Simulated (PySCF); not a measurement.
**Run report: CGaO₂ (charge +1), geometry relaxation**

The run: geometry relaxation of CGaO₂, charge +1, SMILES [Ga+].O=C=O. Method and program: PBE0-D3(BJ)/def2-TZVPD geometry optimisation, gas phase (PySCF 2.14.0).

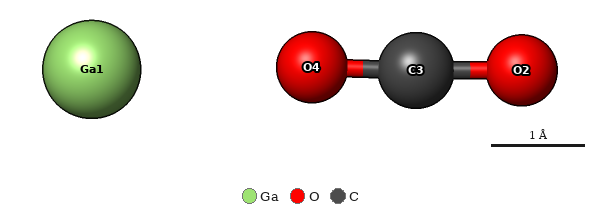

**Figure 1.** The input geometry (ball-and-stick view, seen on its broad side; atoms are numbered from 1 in the order of the input). Sticks mark near contacts. Bond lengths as drawn: C–O 1.12 to 1.14 Å.

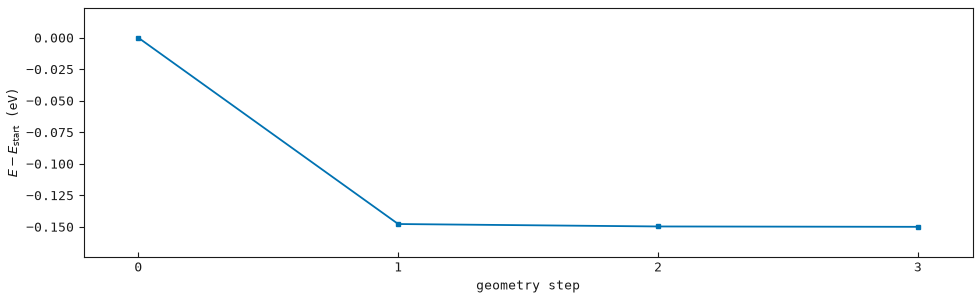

**Figure 2.** Progress of the relaxation, step by step (steps are counted from 0).

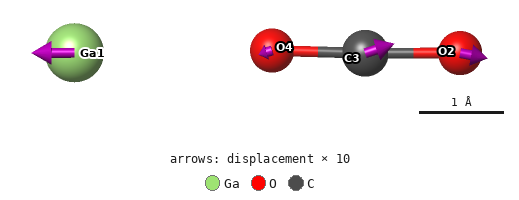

**Figure 3.** The starting structure with the displacements as pink arrows, magnified 10 times (ball-and-stick view, seen on its broad side). The two geometries are laid on each other by the best rigid fit. Ga1 moves most after the best rigid fit: 0.052 Å. Largest moves by element: Ga 0.052 Å, C 0.037 Å, O 0.034 Å. Distances before and after: C3–O4 1.122 → 1.174 Å. The energy falls by 0.150 eV in 3 geometry steps. Largest force component: 4.8 eV/Å at the start, 0.0076 eV/Å at the end. (Atoms are counted from 1 in the order of the input.)

The input that produced these results follows, with the program's output.

### Input file
```
{"job": {"xc": "PBE0", "basis": "def2-TZVPD", "d3": "d3bj", "grid": 3, "kind": "geom", "shake": 0.01}, "charge": 1, "multiplicity": 1, "parts": [{"atoms": "0-0", "charge": 1, "multiplicity": 1}, {"atoms": "1-3", "charge": 0, "multiplicity": 1}]}
Ga     0.122387    -0.232075    -0.051679
O      3.919471    -2.215840     1.740607
C      2.983875    -1.730636     1.300790
O      2.084394    -1.226373     0.857616
```

The first line tells a small driver script what to run in PySCF; the rest is the geometry in Å.

Run as:
```bash
OMP_NUM_THREADS=1 python <driver script> task.json out
```

### The program's output
```
step   0  E = -2112.81273273  max force = 0.093190
step   1  E = -2112.81816122  max force = 0.011242
step   2  E = -2112.81823222  max force = 0.004156
step   3  E = -2112.81824304  max force = 0.000147
optimisation converged
```

### Trajectory as extended XYZ (Å, eV, eV/Å), 4 frames, from step=0 to step=3
```
4
Properties=species:S:1:pos:R:3:forces:R:3 step=0 energy=-57492.56286
Ga    0.1224   -0.2321   -0.0517   -0.1315   0.0688  -0.0620
O     3.9195   -2.2158    1.7406    0.0892  -0.1943   0.1226
C     2.9839   -1.7306    1.3008    4.7920  -2.3812   2.1970
O     2.0844   -1.2264    0.8576   -4.7498   2.5067  -2.2576
4
Properties=species:S:1:pos:R:3:forces:R:3 step=1 energy=-57492.71057
Ga    0.0923   -0.2187   -0.0587   -0.0229   0.0128  -0.0113
O     3.9636   -2.2142    1.7561   -0.0573   0.0388  -0.0305
C     3.0364   -1.7188    1.3116    0.5781  -0.3195   0.2824
O     2.0873   -1.2134    0.8575   -0.4978   0.2680  -0.2405
4
Properties=species:S:1:pos:R:3:forces:R:3 step=2 energy=-57492.71251
Ga    0.0892   -0.2167   -0.0607   -0.0127   0.0075  -0.0066
O     3.9663   -2.2139    1.7571   -0.0344   0.0209  -0.0172
C     3.0385   -1.7206    1.3130    0.2137  -0.1144   0.1034
O     2.0857   -1.2141    0.8571   -0.1667   0.0861  -0.0796
4
Properties=species:S:1:pos:R:3:forces:R:3 step=3 energy=-57492.71280
Ga    0.0871   -0.2152   -0.0625   -0.0057   0.0039  -0.0033
O     3.9681   -2.2129    1.7579   -0.0014   0.0008  -0.0004
C     3.0398   -1.7216    1.3140    0.0019   0.0029   0.0000
O     2.0846   -1.2154    0.8570    0.0051  -0.0076   0.0037
```

### Summary

```csv
quantity,value
outcome,converged
total energy,−2112.818243 hartree
point group,Cinfv
hardware,"1 CPU thread, shared host"
wall time,27 s
peak memory,0.64 GiB
```

Hardware: one thread of Intel Xeon 6975P-C. The machine was shared with other jobs.
